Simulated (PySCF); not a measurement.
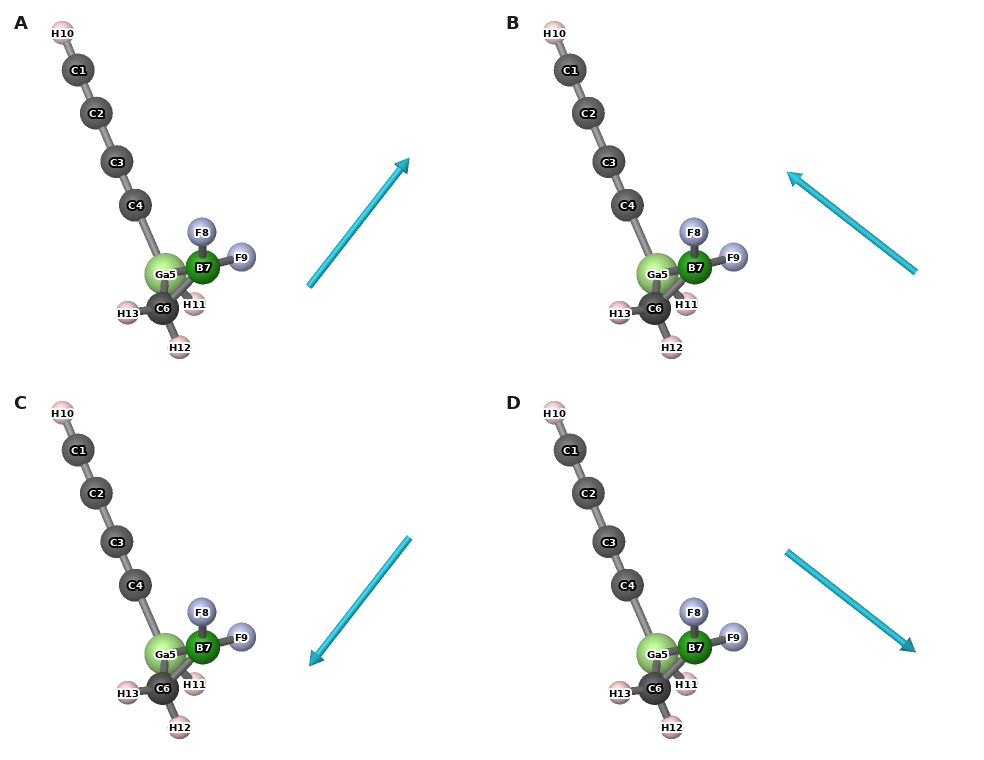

The same molecule four times, each with an arrow. The computed structure is the end point of a GFN2-xTB optimisation. No frequency run is at hand to confirm it as a minimum. Method: CAM-B3LYP/def2-SVPD, gas phase (PySCF 2.14.0).

> Which arrow points along the dipole moment, from the negative to the positive end?

C. The dipole moment is 1.65 D; it points from the side of H10 to the side of H13 (the outermost atoms at the two ends).

The geometry is semi-empirical. Around B, Ga such bond lengths and angles can be off by a tenth of an ångström or more and by several degrees, and values that hang on the shape move with them.

The TDDFT CAM-B3LYP/def2-SVPD run behind this (13 atoms in its input) needed 2.1 min of wall time on one thread of Arm Neoverse N1, with a peak memory of 1 GiB. The host was shared, so the time is rough.
